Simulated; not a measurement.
# Calculations on C₃H₆O₃

## 1. Relaxation

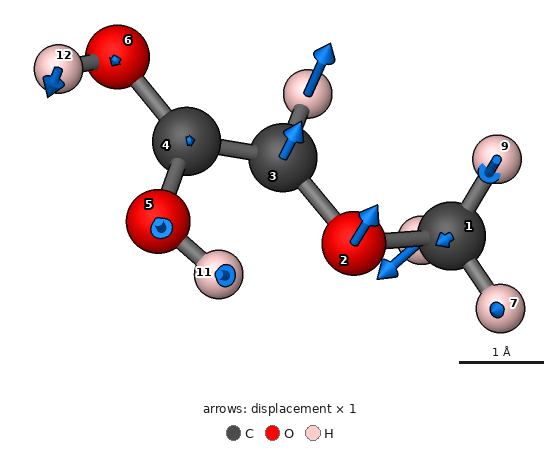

A relaxation of C3H6O3. The starting structure is drawn; blue arrows show the displacements, at their true length. The two geometries are superimposed by the best rigid fit.

A ball-and-stick model, seen from a free direction.

The run was meant to prepare an end point of a later path (torsion) calculation, from a guessed geometry; whether the relaxed structure still is that end point isn't judged here.

All numbers below come from RKS PBE-D4/def2-SVP.

The input:
```yaml
crystal:
  periodic: [false, false, false]
  atoms:
    - { symbol: C, position_ang: [-0.0323, -2.1457, -0.1079] }
    - { symbol: O, position_ang: [-0.5688, -0.7728, -0.2856] }
    - { symbol: C, position_ang: [0.3038, 0.1658, 0.1444] }
    - { symbol: C, position_ang: [0.1505, 1.4825, 0.0896] }
    - { symbol: O, position_ang: [-1.0993, 1.9407, -0.4356] }
    - { symbol: O, position_ang: [0.9748, 2.4142, 0.5332] }
    - { symbol: H, position_ang: [-0.8189, -2.7865, -0.4875] }
    - { symbol: H, position_ang: [0.8727, -2.2395, -0.7084] }
    - { symbol: H, position_ang: [0.0998, -2.3049, 0.9806] }
    - { symbol: H, position_ang: [1.2685, -0.2111, 0.5853] }
    - { symbol: H, position_ang: [-1.6147, 1.1503, -0.6552] }
    - { symbol: H, position_ang: [0.541, 3.2518, 0.381] }
basis:
  gaussian: { orbitals: def2-SVP }
hamiltonian:
  xc: pbe
  dispersion: d4
relax:
  f_tol: 0.015
  max_steps: 40
```

Run as
```bash
dft run input.yaml --threads 2 --pin off --max-ram 3072MiB --backend cpu --events-out ev --progress --plain --runs-dir out
```

Describe the change and its energy.

Answer. The energy falls by 49.9 kJ/mol in 15 accepted moves (16 points after the start). The largest force component goes from 3.8 to 0.0079 eV/Å. The line search rejected the trial step at point 11 of the run, counted from 0. H10 moves most after the best rigid fit: 0.86 Å. Largest moves by element: H 0.86 Å, O 0.64 Å, C 0.55 Å. Some distances before and after: C4–O5 1.431 → 1.358 Å, C1–O2 1.485 → 1.421 Å, O2–C3 1.352 → 1.393 Å, C3–C4 1.327 → 1.357 Å. Bond angles that change, for instance: O2–C3–C4 127.0° → 115.8°, C4–C3–H10 116.6° → 124.3°, H8–C1–H9 115.5° → 108.0°. Among other motions, groups turn about O2–C3 by about 55°. Cost: 43 s on 2 threads of Intel(R) Xeon(R) Platinum 8488C (Sapphire Rapids), with other jobs on the host, peak memory 0.16 GiB.

## 2. Relaxation

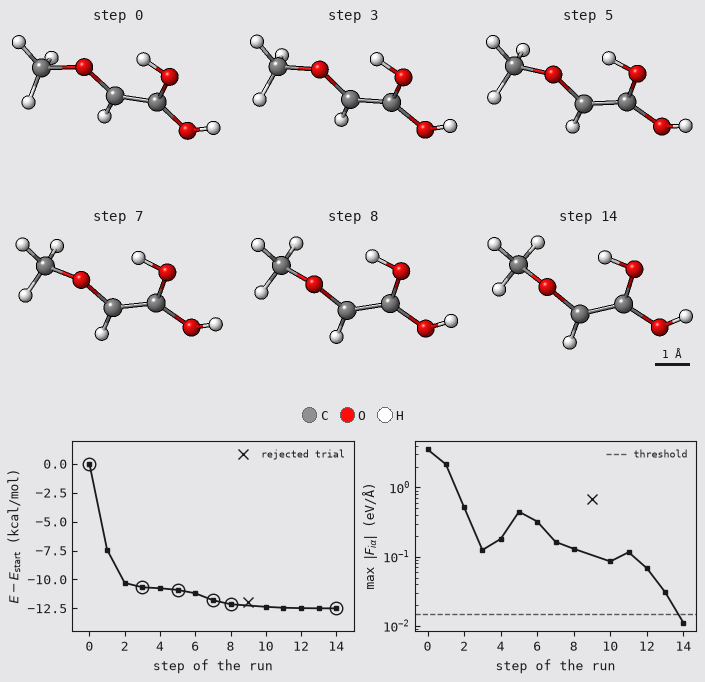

Frames of a relaxation of C3H6O3, marked on the history of the run. The picture is a ball-and-stick view, seen from a free direction.

The run was meant to prepare an end point of a later path (torsion) calculation, from a guessed geometry; whether the relaxed structure still is that end point isn't judged here.

Theory: RKS PBE-D4/def2-SVP. Set-up: no spin polarisation; force threshold 0.015 eV/Å; at most 40 steps.

**What happens along the run?**

After 13 accepted moves (14 points after the start) the energy has fallen by 12.5 kcal/mol. Largest force component: 3.5 eV/Å at the start, 0.011 eV/Å at the end. The line search rejected the trial step at point 9 of the run, counted from 0. The largest move after the best rigid fit is that of an H atom, 0.85 Å. Largest moves by element: H 0.85 Å, O 0.63 Å, C 0.54 Å. Among the contacts that change: C–O 1.431 → 1.358 Å, C–O 1.485 → 1.421 Å, C–O 1.352 → 1.393 Å, C–H 1.083 → 1.115 Å. Bond angles that change, for instance: O–C–C 127.0° → 115.9°, O–C–H 104.0° → 112.0°, C–C–H 116.6° → 124.3°. Among other motions, groups turn about C–O by about 55°. From step 0 to 3: C and H atoms move most (0.16 Å), energy −10.7 kcal/mol. From step 3 to 5: H atoms move most (0.26 Å), energy −0.23 kcal/mol. From step 5 to 7: H atoms move most (0.22 Å), energy −0.89 kcal/mol. From step 7 to 8: an H atom moves most (0.18 Å), energy −0.35 kcal/mol. From step 8 to 14: H atoms move most (0.23 Å), energy −0.36 kcal/mol.

| step | E − E(0), kcal/mol | largest force component, eV/Å | note |
| --- | --- | --- | --- |
| 0 | 0.00 | 3.5460 |  |
| 1 | -7.43 | 2.1622 |  |
| 2 | -10.30 | 0.5161 |  |
| 3 | -10.68 | 0.1249 |  |
| 4 | -10.76 | 0.1805 |  |
| 5 | -10.90 | 0.4465 |  |
| 6 | -11.19 | 0.3221 |  |
| 7 | -11.79 | 0.1638 |  |
| 8 | -12.14 | 0.1299 |  |
| 9 | -11.95 | 0.6814 | rejected |
| 10 | -12.36 | 0.0853 |  |
| 11 | -12.45 | 0.1161 |  |
| 12 | -12.48 | 0.0680 |  |
| 13 | -12.49 | 0.0307 |  |
| 14 | -12.50 | 0.0111 |  |

## 3. Path

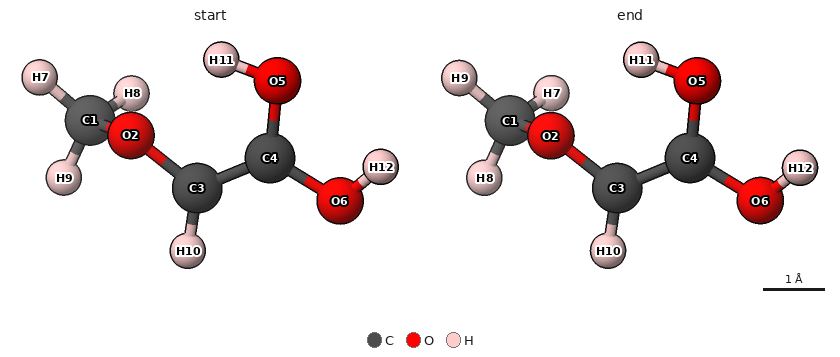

The two relaxed end points of a path for C3H6O3. A ball-and-stick model, seen from a free direction.

Method: RKS PBE-D4/def2-SVP.

Input file:
```yaml
crystal:
  periodic: [false, false, false]
  atoms:
    - { symbol: C, position_ang: [-0.123865, -1.962952, -0.239534] }
    - { symbol: O, position_ang: [-0.64461, -0.791368, 0.372725] }
    - { symbol: C, position_ang: [0.326914, 0.156519, 0.686867] }
    - { symbol: C, position_ang: [0.154863, 1.383866, 0.134033] }
    - { symbol: O, position_ang: [-0.88611, 1.653422, -0.695454] }
    - { symbol: O, position_ang: [0.958921, 2.441874, 0.364715] }
    - { symbol: H, position_ang: [-0.979306, -2.632586, -0.457956] }
    - { symbol: H, position_ang: [0.419383, -1.73303, -1.185499] }
    - { symbol: H, position_ang: [0.579397, -2.49707, 0.440907] }
    - { symbol: H, position_ang: [1.134328, -0.100531, 1.388626] }
    - { symbol: H, position_ang: [-1.403616, 0.814953, -0.708851] }
    - { symbol: H, position_ang: [0.540802, 3.211704, -0.066678] }
basis:
  gaussian: { orbitals: def2-SVP }
hamiltonian:
  xc: pbe
  dispersion: d4
neb:
  order_check: false
  images: 7
  f_tol: 0.03
  max_iterations: 60
  initial_path: idpp
  final_atoms:
    - { symbol: C, position_ang: [-0.10775194, -1.97042687, -0.19534402] }
    - { symbol: O, position_ang: [-0.48649031, -0.81234082, 0.53564745] }
    - { symbol: C, position_ang: [0.4947291, 0.17566659, 0.56999649] }
    - { symbol: C, position_ang: [0.13180847, 1.38857571, 0.08205661] }
    - { symbol: O, position_ang: [-1.10727482, 1.61273443, -0.42720009] }
    - { symbol: O, position_ang: [0.93083918, 2.47526953, 0.07383093] }
    - { symbol: H, position_ang: [0.13966347, -1.7318459, -1.2558408] }
    - { symbol: H, position_ang: [0.77932477, -2.46582615, 0.2634641] }
    - { symbol: H, position_ang: [-0.96088674, -2.67692957, -0.16502116] }
    - { symbol: H, position_ang: [1.47371453, -0.04230026, 1.0224102] }
    - { symbol: H, position_ang: [-1.58016288, 0.75900872, -0.29023748] }
    - { symbol: H, position_ang: [0.36958818, 3.23321558, -0.17986124] }
```

Run as
```bash
dft run input.yaml --threads 2 --pin off --max-ram 3072MiB --backend cpu --events-out ev --progress --plain --runs-dir out
```

> What barrier does the band find between them, and by what path?

The two ends have the same energy, and the highest point, image 4, lies 0.093 eV above the start. The motion is a rotation about the C1–O2 bond by about 120°. No bond forms or breaks between the ends. Among the angles between lasting bonds that change up to the highest image: O2–C1–H7 107.5° → 110.2°, C1–O2–C3 113.7° → 116.0°. The band converged in 6 iterations, with a climbing image at the top. At the top, the vibrational analysis gives one imaginary mode (197i cm⁻¹), as a transition state must have.

Energies of the converged images:

```tsv
image	path (Å)	E (eV)
0	0.00	0.000
1	0.42	0.012
2	0.85	0.043
3	1.27	0.078
4	1.70	0.093
5	2.13	0.077
6	2.57	0.042
7	3.00	0.011
8	3.44	0.000
```

The geometry at the top of the path:

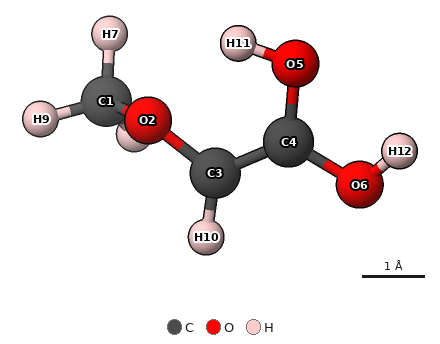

Cost: 95 s on 2 threads of Intel(R) Xeon(R) Platinum 8488C (Sapphire Rapids), on a shared host, peak memory 0.17 GiB.
